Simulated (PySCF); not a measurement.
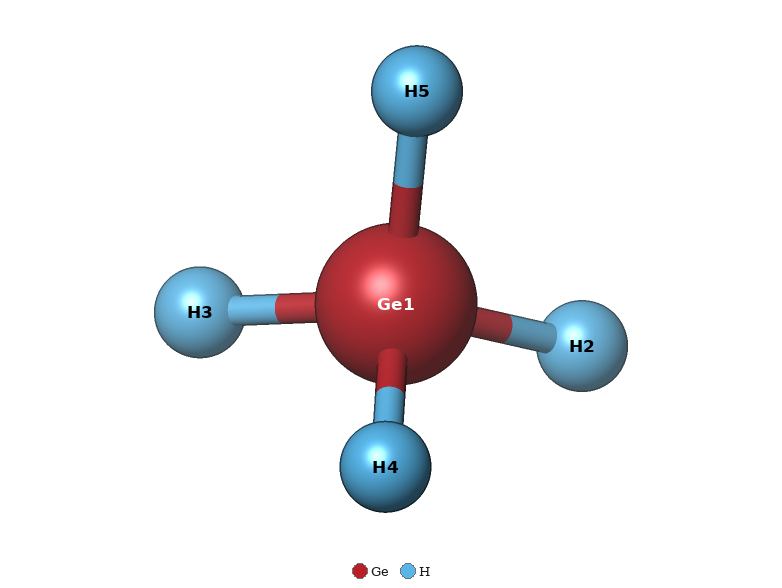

The geometry was computed by an optimisation with PBE0-D4/def2-TZVP. No frequency run is at hand to confirm it as a minimum.

Which atoms are bonded, and how long are the bonds?

| bond | length (Å) |
| --- | --- |
| Ge1–H2 | 1.535 |
| Ge1–H3 | 1.535 |
| Ge1–H4 | 1.534 |
| Ge1–H5 | 1.534 |

Run time: the PBE0-D4/def2-TZVP relaxation behind this (5 atoms in its input) took 4.5 s of wall time on 4 threads of Arm Neoverse V2. The host was shared with other jobs, which can slow a run.
